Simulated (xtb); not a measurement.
# C3H10AlO− (SMILES COC[CH2][AlH3-]) at GFN1-xTB

Aim: the vertical singlet–triplet gap of C3H10AlO− at GFN1-xTB, from 2 runs. 

The results are computed with xtb 6.7.1.

3 further runs of the same task are left out: 3 set aside as unsound or not needed.

## 1. Starting point

The species is C3H10AlO− (15 atoms), meant as a singlet with charge -1. SMILES: `COC[CH2][AlH3-]`. The shape comes from GFN2-xTB, which is rough for such elements, and wasn't checked as a minimum. This is one conformer, not always the lowest.

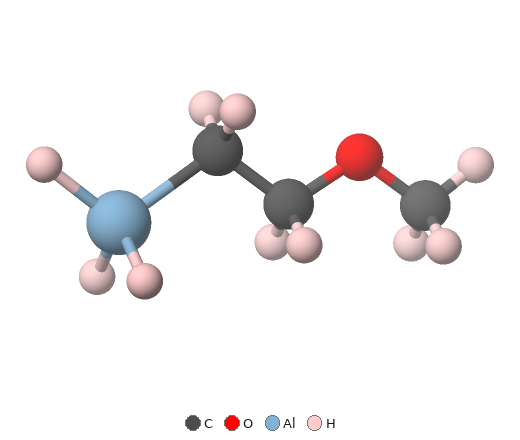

Viewed from a chosen angle; carbon dark grey, oxygen red, aluminium light blue, hydrogen pink.

## 2. Energy and gradient at GFN1-xTB

File in.coord:

```
$coord angs
    -2.0845900     0.7335100     1.5144200  C
    -1.2919200    -0.3155600     1.0617400  O
    -0.2474100     0.1186900     0.1754900  C
     0.5990600    -1.0330800    -0.3110400  C
     2.0752500    -0.3222300    -1.5707500  Al
    -1.4944300     1.4747500     2.0766900  H
    -2.5774900     1.2580700     0.6804700  H
    -2.8467600     0.3100900     2.1713600  H
    -0.7111200     0.6390300    -0.6773200  H
     0.3767500     0.8529800     0.7089800  H
    -0.0766900    -1.7620500    -0.7854900  H
     0.9927300    -1.5518900     0.5776500  H
     2.9645900     0.7429500    -0.7394500  H
     1.3531500     0.4197300    -2.8135400  H
     2.9689000    -1.5649700    -2.0692100  H
$end
```

On the command line:

```
$ xtb in.coord --grad --json -c -1 --gfn1 --parallel 1 > in.out 2> xtb.err
```

What it wrote:

```text
* xtb version 6.7.1
   ID    Z sym.   atoms
    1    6 C      1, 3, 4
    2    8 O      2
    3   13 Al     5
    4    1 H      6-15

           -------------------------------------------------
          |                Calculation Setup                |
           -------------------------------------------------

          program call               : xtb in.coord --grad --json -c -1 --gfn1 --parallel 1
          coordinate file            : in.coord
          omp threads                :                     1

########################################################################
[WARNING] Please study the warnings concerning your input carefully
-1- prog_main_parseArguments: The use of '--gfn1' is discouraged, please use '--gfn 1' next time
########################################################################

           -------------------------------------------------
          |                 G F N 1 - x T B                 |
           -------------------------------------------------

      * Hamiltonian:
        H0-scaling (s, p, d)           1.850000    2.250000    2.000000
        zeta-weighting                 0.000000
      * Dispersion:
        s8                             2.400000
        a1                             0.630000
        a2                             5.000000
        s9                             0.000000
      * Repulsion:
        kExp                           1.500000
        rExp                           1.000000
      * Coulomb:
        alpha                          2.000000
        third order                    atomic
        anisotropic                    false
      * Halogen bond correction:
        rad-scale                      1.300000
        damping                        0.440000

          ...................................................
          :                      SETUP                      :
          :.................................................:
          :  # basis functions                  46          :
          :  # atomic orbitals                  45          :
          :  # shells                           31          :
          :  # electrons                        32          :
          :  # halogen bonds                     0          :
          :  max. iterations                   250          :
          :  Hamiltonian                  GFN1-xTB          :
          :  restarted?                      false          :
          :  GBSA solvation                  false          :
          :  PC potential                    false          :
          :  electronic temp.          300.0000000     K    :
          :  accuracy                    1.0000000          :
          :  -> integral cutoff          0.2500000E+02      :
          :  -> integral neglect         0.1000000E-07      :
          :  -> SCF convergence          0.1000000E-05 Eh   :
          :  -> wf. convergence          0.2000000E-04 e    :
          :  Broyden damping             0.4000000          :
          :  net charge                         -1          :
          :  unpaired electrons                  0          :
          ...................................................

 iter      E             dE          RMSdq      gap      omega  full diag
   1    -17.9625873 -0.179626E+02  0.707E+00    6.91       0.0  T
   2    -18.0791188 -0.116532E+00  0.424E+00    6.52       1.0  T
   3    -18.0822569 -0.313809E-02  0.113E+00    5.14       1.0  T
   4    -18.0837953 -0.153836E-02  0.954E-02    5.13       1.0  T
   5    -18.0838286 -0.333196E-04  0.303E-02    5.17       1.0  T
   6    -18.0838351 -0.651224E-05  0.608E-03    5.23       4.2  T
   7    -18.0838353 -0.189457E-06  0.135E-03    5.24      19.2  T
   8    -18.0838353 -0.712594E-08  0.256E-04    5.24     101.0  T
   9    -18.0838353 -0.292538E-09  0.191E-05    5.24    1351.1  T
  10    -18.0838353 -0.536460E-12  0.596E-06    5.24    4333.5  T

   *** convergence criteria satisfied after 10 iterations ***

         #    Occupation            Energy/Eh            Energy/eV
      -------------------------------------------------------------
         1        2.0000           -0.6348581             -17.2754
       ...           ...                  ...                  ...
        10        2.0000           -0.3200934              -8.7102
        11        2.0000           -0.3102911              -8.4435
        12        2.0000           -0.2998008              -8.1580
        13        2.0000           -0.2801138              -7.6223
        14        2.0000           -0.2352363              -6.4011
        15        2.0000           -0.2331713              -6.3449
        16        2.0000           -0.2090651              -5.6890 (HOMO)
        17                         -0.0164887              -0.4487 (LUMO)
        18                          0.0263731               0.7176
        19                          0.0352479               0.9591
        20                          0.0569022               1.5484
        21                          0.0770764               2.0974
       ...                                ...                  ...
        45                          1.1638028              31.6687
      -------------------------------------------------------------
                  HL-Gap            0.1925765 Eh            5.2403 eV
             Fermi-level           -0.1127769 Eh           -3.0688 eV

 SCC (total)                   0 d,  0 h,  0 min,  0.014 sec
 SCC setup                      ...        0 min,  0.000 sec (  0.680%)
 Dispersion                     ...        0 min,  0.000 sec (  0.355%)
 classical contributions        ...        0 min,  0.000 sec (  0.153%)
 integral evaluation            ...        0 min,  0.003 sec ( 24.646%)
 iterations                     ...        0 min,  0.004 sec ( 25.563%)
 molecular gradient             ...        0 min,  0.007 sec ( 47.636%)
 printout                       ...        0 min,  0.000 sec (  0.888%)

         :::::::::::::::::::::::::::::::::::::::::::::::::::::
         ::                     SUMMARY                     ::
         :::::::::::::::::::::::::::::::::::::::::::::::::::::
         :: total energy             -17.938237244371 Eh    ::
         :: gradient norm              0.012832517048 Eh/a0 ::
         :: HOMO-LUMO gap              5.240272611897 eV    ::
         ::.................................................::
         :: SCC energy               -18.083835325829 Eh    ::
         :: -> electrostatic           0.147072049226 Eh    ::
         :: repulsion energy           0.150071583947 Eh    ::
         :: dispersion energy         -0.004473502489 Eh    ::
         :: halogen bond corr.         0.000000000000 Eh    ::
         :: add. restraining           0.000000000000 Eh    ::
         :: total charge              -1.000000000000 e     ::
         :::::::::::::::::::::::::::::::::::::::::::::::::::::

           -------------------------------------------------
          |                Property Printout                |
           -------------------------------------------------

    * Orbital Energies and Occupations

         #    Occupation            Energy/Eh            Energy/eV
      -------------------------------------------------------------
         1        2.0000           -0.6348581             -17.2754
       ...           ...                  ...                  ...
         4        2.0000           -0.4513680             -12.2823
         5        2.0000           -0.4458234             -12.1315
         6        2.0000           -0.4316100             -11.7447
         7        2.0000           -0.3999166             -10.8823
         8        2.0000           -0.3765479             -10.2464
         9        2.0000           -0.3551329              -9.6637
        10        2.0000           -0.3200934              -8.7102
        11        2.0000           -0.3102911              -8.4435
        12        2.0000           -0.2998008              -8.1580
        13        2.0000           -0.2801138              -7.6223
        14        2.0000           -0.2352363              -6.4011
        15        2.0000           -0.2331713              -6.3449
        16        2.0000           -0.2090651              -5.6890 (HOMO)
        17                         -0.0164887              -0.4487 (LUMO)
        18                          0.0263731               0.7176
        19                          0.0352479               0.9591
        20                          0.0569022               1.5484
        21                          0.0770764               2.0974
        22                          0.0816408               2.2216
        23                          0.0973229               2.6483
        24                          0.1250905               3.4039
        25                          0.1313339               3.5738
        26                          0.1540770               4.1926
        27                          0.1550600               4.2194
       ...                                ...                  ...
        45                          1.1638028              31.6687
      -------------------------------------------------------------
                  HL-Gap            0.1925765 Eh            5.2403 eV
             Fermi-level           -0.1127769 Eh           -3.0688 eV

  Mulliken/CM5 charges         n(s)   n(p)   n(d)
     1C     0.18196  0.06251   0.961  2.857  0.000
     2O    -0.48236 -0.58914   1.688  4.794  0.000
     3C     0.21296  0.13350   0.994  2.794  0.000
     4C    -0.23410 -0.31028   1.038  3.196  0.000
     5Al    0.03942 -0.20408   1.248  1.484  0.229
     6H    -0.00870  0.04953   1.009  0.000  0.000
     7H    -0.00857  0.04970   1.009  0.000  0.000
     8H    -0.00081  0.05943   1.001  0.000  0.000
     9H    -0.01048  0.05319   1.010  0.000  0.000
    10H    -0.01036  0.05329   1.010  0.000  0.000
    11H    -0.00158  0.05585   1.002  0.000  0.000
    12H    -0.00141  0.05602   1.001  0.000  0.000
    13H    -0.22736 -0.15893   1.227  0.000  0.000
    14H    -0.22727 -0.15884   1.227  0.000  0.000
    15H    -0.22133 -0.15175   1.221  0.000  0.000

Wiberg/Mayer (AO) data.
largest (>0.10) Wiberg bond orders for each atom

 ---------------------------------------------------------------------------
     #   Z sym  total        # sym  WBO       # sym  WBO       # sym  WBO
 ---------------------------------------------------------------------------
     1   6 C    3.949 --     2 O    0.990     8 H    0.983     6 H    0.977
                             7 H    0.977
     2   8 O    1.998 --     1 C    0.990     3 C    0.883
     3   6 C    3.885 --     4 C    1.013     9 H    0.964    10 H    0.964
                             2 O    0.883
     4   6 C    3.794 --     3 C    1.013    11 H    0.951    12 H    0.951
                             5 Al   0.750
     5  13 Al   3.439 --    15 H    0.853    14 H    0.851    13 H    0.851
                             4 C    0.750
     6   1 H    1.017 --     1 C    0.977
     7   1 H    1.017 --     1 C    0.977
     8   1 H    1.024 --     1 C    0.983
     9   1 H    1.015 --     3 C    0.964
    10   1 H    1.015 --     3 C    0.964
    11   1 H    1.005 --     4 C    0.951
    12   1 H    1.005 --     4 C    0.951
    13   1 H    0.948 --     5 Al   0.851
    14   1 H    0.948 --     5 Al   0.851
    15   1 H    0.949 --     5 Al   0.853
 ---------------------------------------------------------------------------

Topologies differ in total number of bonds
Writing topology from bond orders to xtbtopo.mol

 dipole moment from electron density (au)
     X       Y       Z
  -3.3455   1.2167   2.4185  total (Debye):   10.939

           -------------------------------------------------
          | TOTAL ENERGY              -17.938237244371 Eh   |
          | GRADIENT NORM               0.012832517048 Eh/α |
          | HOMO-LUMO GAP               5.240272611897 eV   |
           -------------------------------------------------

------------------------------------------------------------------------
------------------------------------------------------------------------
 total:
 * wall-time:     0 d,  0 h,  0 min,  0.022 sec
 *  cpu-time:     0 d,  0 h,  0 min,  0.022 sec
 * ratio c/w:     1.000 speedup
 SCF:
 * wall-time:     0 d,  0 h,  0 min,  0.014 sec
 *  cpu-time:     0 d,  0 h,  0 min,  0.014 sec
 * ratio c/w:     1.000 speedup
```

Standard error:

```text
normal termination of xtb
```

Run time: 0.047 s. Hardware: 1 thread of Intel Xeon Platinum 8488C (Sapphire Rapids), shared host.

(Part 1 of 2 ends here.)
